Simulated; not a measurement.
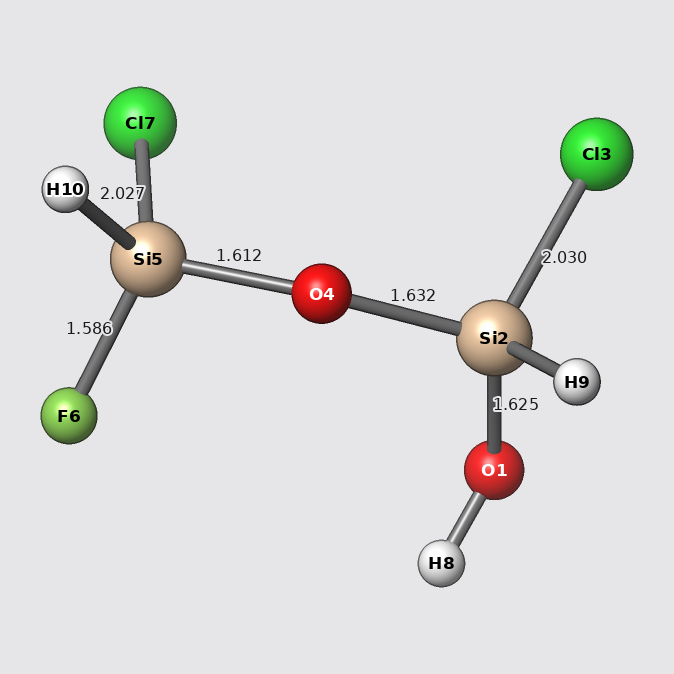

Bond lengths are marked in Å; every bond is drawn as one stick. Computed geometry: PBE0-D4/def2-TZVP optimisation. No frequency run is at hand to confirm it as a minimum.

Question: Which of the marked bonds are single, double, triple or aromatic?

Answer: O1–Si2 single; Si2–Cl3 single; Si2–O4 single; O4–Si5 single; Si5–F6 single; Si5–Cl7 single.

Question: Give the structure as SMILES.

Answer: O[Si@@H](Cl)O[Si@H](F)Cl

The PBE0-D4/def2-TZVP relaxation behind this needed 46 s of wall time on one NVIDIA H100 GPU, with 2 threads of AMD EPYC 7R13. Shared host and GPU; development build.
